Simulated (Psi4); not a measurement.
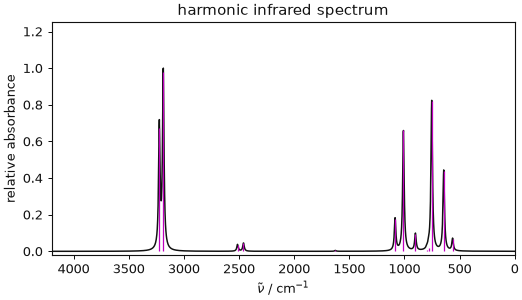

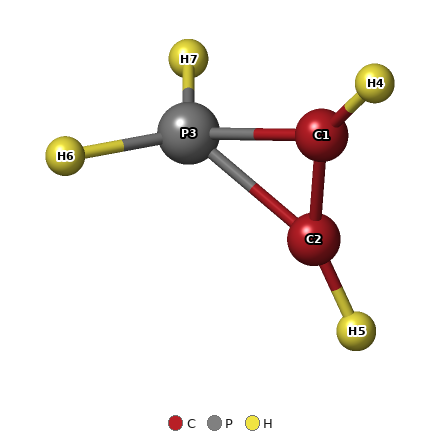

Infrared spectrum of C₂H₄P⁺, SMILES C1=C[PH2+]1. Unscaled harmonic wavenumbers and double-harmonic intensities, SVWN-RPA/6-31G(d), Psi4, at a geometry relaxed at this level, isolated molecule. Lorentzian lines of 16 cm⁻¹ full width. Close modes add up in the curve.

### Which lines are the most intense?

3186.6 cm⁻¹ (92.6 km/mol), 752.4 cm⁻¹ (77.5 km/mol) and 3222.2 cm⁻¹ (63.5 km/mol).

### List the modes.

```csv
cm⁻¹,km/mol
563.2,6.3
643.6,41.5
660.3,0.0
752.4,77.5
781.4,1.7
796.3,0.7
865.1,0.0
900.2,8.8
1009.2,62.5
1084.5,16.6
1626.4,0.4
2459.1,4.3
2512.8,3.5
3186.6,92.6
3222.2,63.5
```

Known limits of this run: double-zeta basis.

Cost: the Psi4 run behind this (7 atoms in its input) needed 41 s of wall time on one thread of Intel Xeon at 2.6 GHz (Ice Lake). The command was `psi4 input.dat output.dat -n 1`. The host was shared with other jobs, which can slow a run.
